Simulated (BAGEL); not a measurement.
**B2O2 (diboron dioxide) at HF/STO-3G (density fitting with cc-pvqz-jkfit)**

Aim: the vertical electron affinity of B2O2 (diboron dioxide) at HF/STO-3G (density fitting with cc-pvqz-jkfit), from 2 runs. 

The calculation is run with BAGEL 1.2.2.

10 further runs of the same task are left out: 5 that didn't finish, 5 set aside as unsound or not needed.

## 1. Starting point

B2O2: 4 atoms, total charge 0, spin state singlet. SMILES: `O=BB=O`. The coordinates come from a PBE0-D4/def2-TZVP relaxation.

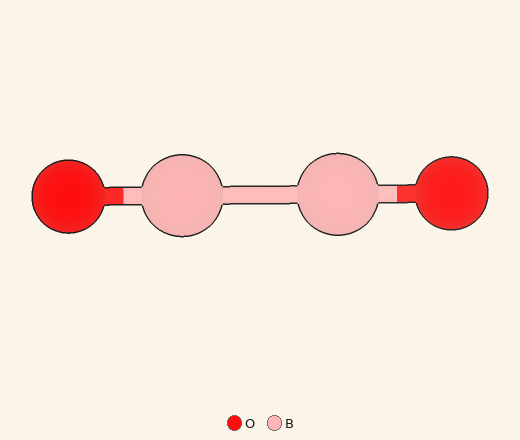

Viewed from a chosen angle; oxygen red, boron pink.

## 2. A single-point energy at HF/STO-3G (density fitting with cc-pvqz-jkfit)

Input file input.json:

```json
{ "bagel" : [

{
  "title" : "molecule",
  "basis" : "sto-3g",
  "df_basis" : "cc-pvqz-jkfit",
  "angstrom" : true,
  "geometry" : [
    { "atom" : "O", "xyz" : [   -0.743090,    0.459760,    1.817650 ] },
    { "atom" : "B", "xyz" : [   -0.302300,    0.187070,    0.739120 ] },
    { "atom" : "B", "xyz" : [    0.302150,   -0.186920,   -0.739220 ] },
    { "atom" : "O", "xyz" : [    0.743230,   -0.459920,   -1.817550 ] }
  ]
},
{ "title" : "hf" },
{ "title" : "print", "file" : "orbitals.molden", "orbitals" : true }

]}
```

Launch:

```console
$ BAGEL_NUM_THREADS=1 BAGEL input.json > input.out
```

What it wrote:

```text
* using 1 threads per process

  ===============================================================
  ===============================================================

  *** Geometry ***

  { "atom" : "O", "xyz" : [     -1.404237,      0.868820,      3.434861 ] },
  { "atom" : "B", "xyz" : [     -0.571264,      0.353511,      1.396734 ] },
  { "atom" : "B", "xyz" : [      0.570981,     -0.353228,     -1.396923 ] },
  { "atom" : "O", "xyz" : [      1.404501,     -0.869123,     -3.434672 ] },

  Number of auxiliary basis functions:      424

  Since a DF basis is specified, we compute 2- and 3-index integrals:
    o Being stored without compression. Storage requirement is 0.001 GB

  Number of basis functions:       20
  Number of electrons      :       26

    * METHOD: MOLECULE                             0.08

  *** RHF ***

  === Nuclear Repulsion ===
    66.7622229310

      * DIIS with orbital gradients will be used.

  === RHF iteration (sto-3g) ===
      0       -196.24179176          0.05410293           0.00
      1       -196.25822077          0.06334850           0.00
      2       -196.52596901          0.00261007           0.00
      3       -196.52763944          0.00093635           0.00
      4       -196.52776839          0.00017488           0.00
      5       -196.52777393          0.00002099           0.00
      6       -196.52777398          0.00000140           0.00
      7       -196.52777398          0.00000011           0.00
      8       -196.52777398          0.00000005           0.00
      9       -196.52777398          0.00000000           0.00
    * SCF iteration converged.

    * Permanent dipole moment:
           (    0.000184,    -0.000196,     0.000127) a.u.

    * METHOD: HF                                   0.07

    * METHOD: PRINT                                0.00

  ===============================================================
```

Wall time 0.3 s (1 thread of Arm Neoverse V2, shared host).

## 3. The doublet anion, same level

Input file input.json:

```json
{ "bagel" : [

{
  "title" : "molecule",
  "basis" : "sto-3g",
  "df_basis" : "cc-pvqz-jkfit",
  "angstrom" : "true",
  "geometry" : [
    { "atom" : "O", "xyz" : [      -0.743090,       0.459760,       1.817650 ] },
    { "atom" : "B", "xyz" : [      -0.302300,       0.187070,       0.739120 ] },
    { "atom" : "B", "xyz" : [       0.302150,      -0.186920,      -0.739220 ] },
    { "atom" : "O", "xyz" : [       0.743230,      -0.459920,      -1.817550 ] }
  ]
},

{ "title" : "uhf", "charge" : -1, "nopen" : 1 },

{ "title" : "print", "file" : "orbitals.molden", "orbitals" : "true" }

]}
```

Launch:

```console
$ BAGEL_NUM_THREADS=1 BAGEL input.json > input.out
```

What it wrote:

```text
* using 1 threads per process

  ===============================================================
  ===============================================================

  *** Geometry ***

  { "atom" : "O", "xyz" : [     -1.404237,      0.868820,      3.434861 ] },
  { "atom" : "B", "xyz" : [     -0.571264,      0.353511,      1.396734 ] },
  { "atom" : "B", "xyz" : [      0.570981,     -0.353228,     -1.396923 ] },
  { "atom" : "O", "xyz" : [      1.404501,     -0.869123,     -3.434672 ] },

  Number of auxiliary basis functions:      424

  Since a DF basis is specified, we compute 2- and 3-index integrals:
    o Being stored without compression. Storage requirement is 0.001 GB

  Number of basis functions:       20
  Number of electrons      :       26

    * METHOD: MOLECULE                             0.08

  *** Open-shell HF ***

  === Nuclear Repulsion ===
    66.7622229310

      * DIIS with orbital gradients will be used.

  === UHF iteration (sto-3g) ===
      0       -196.09487786          0.08213926           0.01
      1       -196.18481463          0.06927736           0.01
      2       -196.24388139          0.04309588           0.01
      3       -196.28747690          0.00171884           0.01
      4       -196.28787422          0.00057327           0.01
      5       -196.28794152          0.00023286           0.01
      6       -196.28795431          0.00013151           0.01
      7       -196.28796440          0.00001559           0.01
      8       -196.28796553          0.00000284           0.01
      9       -196.28796607          0.00000193           0.01
     10       -196.28796658          0.00000153           0.01
     11       -196.28796719          0.00000074           0.01
     12       -196.28796731          0.00000014           0.01
     13       -196.28796732          0.00000009           0.01
     14       -196.28796732          0.00000006           0.01
     15       -196.28796732          0.00000001           0.01
    * SCF iteration converged.

    * S^2 (UHF) is 0.7580

    * Permanent dipole moment:
           (    0.000097,    -0.000103,     0.000077) a.u.

    * METHOD: UHF                                  0.18

    * METHOD: PRINT                                0.00

  ===============================================================
```

It took 0.42 s on 1 thread of Arm Neoverse V2, shared host.

## 4. Summary of results

Level: HF/STO-3G (density fitting with cc-pvqz-jkfit).

```
                                         quantity          value
                       singlet B2O2: total energy  -196.52777 Eh
                      singlet B2O2: dipole moment         0.00 D
                        singlet B2O2: HOMO energy      -11.57 eV
                        singlet B2O2: LUMO energy        6.69 eV
                      singlet B2O2: HOMO–LUMO gap       18.26 eV
                      doublet anion: total energy  -196.28797 Eh
                              doublet anion: ⟨S²⟩          0.758
vertical electron affinity (to the doublet anion)      -6.525 eV
```

**Reading.** The anion lies 6.53 eV (150 kcal/mol) above the neutral: the electron isn't bound at this level, and such a value depends on the basis. Without diffuse functions anions come out too high. Hartree–Fock misses the correlation that binds many anions. In a minimal basis such a difference can be off by several eV, whatever the method.
